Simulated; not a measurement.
A series of calculations on BH3OF2

**1. Relaxation**

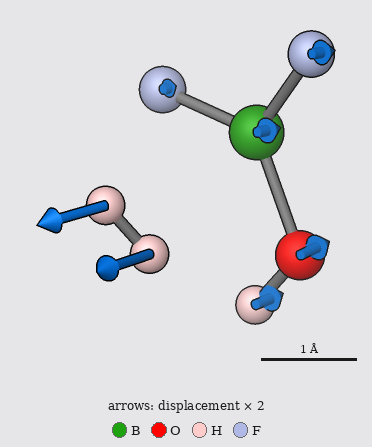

A relaxation of BH3OF2. The starting structure is drawn; blue arrows show the displacements, 2 times their true length. The two geometries are superimposed by the best rigid fit.

Style: ball-and-stick. Shown from a free direction.

The run was meant to prepare an end point of a later path (reaction) calculation, from a guessed geometry; whether the relaxed structure still is that end point isn't judged here.

All numbers below come from an electronic-structure code, RKS CAM-B3LYP-D4/def2-mTZVP.

Input file:
```yaml
crystal:
  periodic: [false, false, false]
  atoms:
    - { symbol: B, position_ang: [-0.030593, -0.257899, 0.151324] }
    - { symbol: O, position_ang: [-0.009095, -0.467753, 1.509046] }
    - { symbol: H, position_ang: [-0.889596, -0.477247, 1.905265] }
    - { symbol: F, position_ang: [1.104232, -0.244811, -0.515278] }
    - { symbol: F, position_ang: [-1.166336, -0.093776, -0.515561] }
    - { symbol: H, position_ang: [0.052665, 2.09654, 0.597636] }
    - { symbol: H, position_ang: [0.150423, 1.725746, 1.193167] }
basis:
  gaussian: { orbitals: def2-mTZVP }
hamiltonian:
  xc: cam_b3lyp
  dispersion: d4
relax:
  f_tol: 0.03
  max_steps: 50
```

Command:
```bash
dft run input.yaml --threads 2 --pin off --max-ram 3072MiB --backend cpu --events-out ev --progress --plain --runs-dir out
```

Question: Atoms of which element are displaced furthest, and by how much?

Answer: Hydrogen: up to 0.57 Å, against 0.27 Å for oxygen.

Question: Describe the change and its energy.

Answer: The largest move after the best rigid fit is that of H7, 0.57 Å. By element the largest moves are H 0.57 Å, O 0.27 Å, B 0.20 Å, F 0.19 Å. Some distances before and after: H6–H7 0.708 → 0.745 Å, B1–O2 1.374 → 1.344 Å. The energy falls by 4.10 kcal/mol in 6 geometry steps. The largest force component goes from 1.2 to 0.02 eV/Å.

Limits of the set-up: the start holds two separate molecules, 2.2 Å apart at their closest, whose relative position is a soft coordinate.

**2. Relaxation**

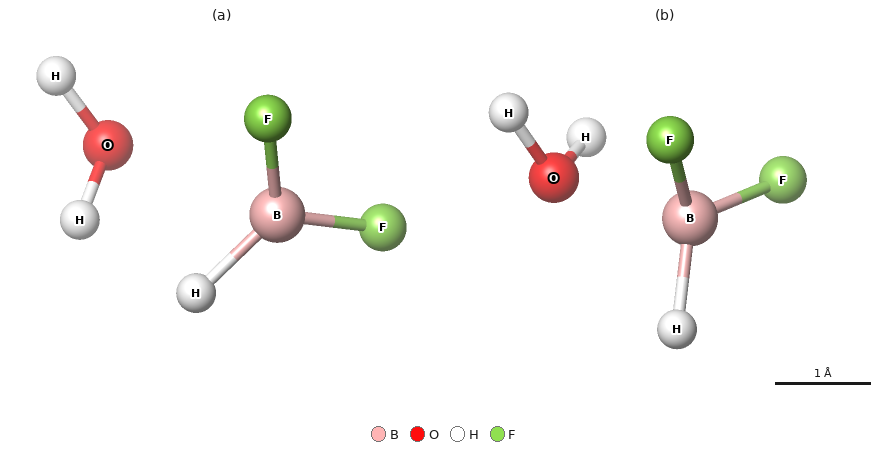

The structure of BH$_{3}$OF$_{2}$ before (left) and after (right) a relaxation, at one scale.

A ball-and-stick model, seen at a tilt.

The run was meant to prepare an end point of a later path (reaction) calculation, from a guessed geometry; whether the relaxed structure still is that end point isn't judged here.

The calculation used RKS CAM-B3LYP-D4/def2-mTZVP. Settings: no spin polarisation; force threshold 0.03 eV/Å; at most 50 steps.

**What changed between the two?**

The energy falls by 31.5 kJ/mol in 30 accepted moves (37 points after the start). The largest force component goes from 0.87 to 0.023 eV/Å. The line search rejected the trial steps at points 2, 6, 16, 18, 24, 28, 31 of the run, counted from 0. The forces were under the threshold at step 22 (counted from 0), but the run went on from there. The largest moves after the best rigid fit, 1.26 Å, are those of H atoms. By element the largest moves are H 1.26 Å, F 0.77 Å, O 0.66 Å, B 0.38 Å. Some distances before and after: B–O 2.604 → 1.791 Å, B–F 1.314 → 1.360 Å, H–O 0.984 → 0.971 Å. Among the angles between lasting bonds that change: F–B–F 118.4° → 114.8°, F–B–H 121.0° → 117.8°, F–B–H 120.4° → 117.8°.

**3. Path**

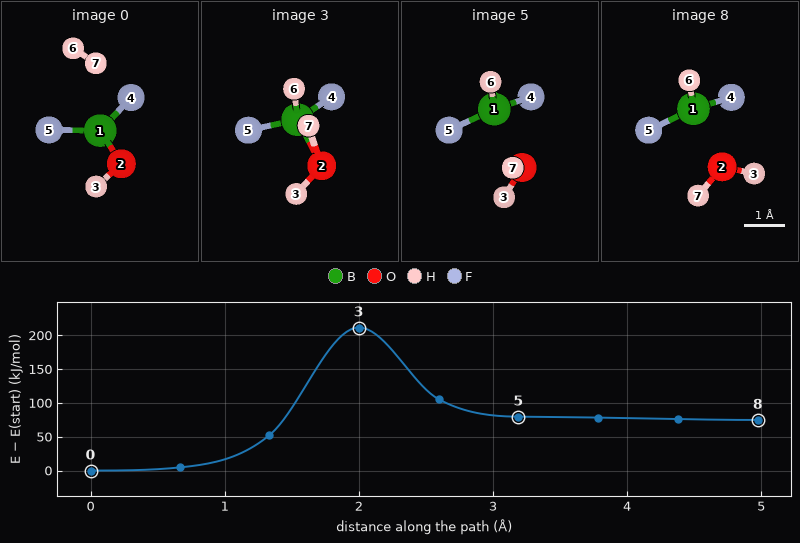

A search for the minimum-energy path of BH3OF2, made up at the start of BHOF$_{2}$ and H₂ by the nudged elastic band. Images are numbered from 0 (start) to 8 (end). A ball-and-stick model, seen from a free direction.

The calculation used RKS CAM-B3LYP-D4/def2-mTZVP. Set-up: 7 movable images; climbing image; force threshold 0.05 eV/Å; iteration limit 60; starting path through a guess of the saddle point.

Q: Describe the mechanism and the energy profile.

A: Breaking: B1–O2 (1.34 → 1.53 at the top → 1.79 Å), H6–H7 (0.74 → 1.04 at the top → 2.96 Å). Forming: B1–H6 (3.06 → 1.39 at the top → 1.19 Å), O2–H7 (3.03 → 1.25 at the top → 0.97 Å). Forward barrier 211.6 kJ/mol, backward barrier 136.7 kJ/mol, with image 3 at the top; the reaction energy is +74.9 kJ/mol. The band converged in 14 iterations, with a climbing image at the top. At the top, the vibrational analysis gives one imaginary mode (1601i cm⁻¹), as a transition state must have.

Limits of the set-up: the start holds two separate molecules, 3.0 Å apart at their closest, whose relative position is a soft coordinate.

Wall-clock times: CAM-B3LYP-D4/def2-mTZVP relaxation (2 runs, 7 atoms), 18 to 87 s each; CAM-B3LYP-D4/def2-mTZVP vibrational analysis, 62 s; CAM-B3LYP-D4/def2-mTZVP path search (7 atoms), 3.5 min. They ran on 2 threads of Intel Xeon Platinum 8259CL (Skylake/Cascade Lake). The times give a sense of scale, and aren't a controlled comparison. The hosts were shared, so the times are rough. The program was a development build.
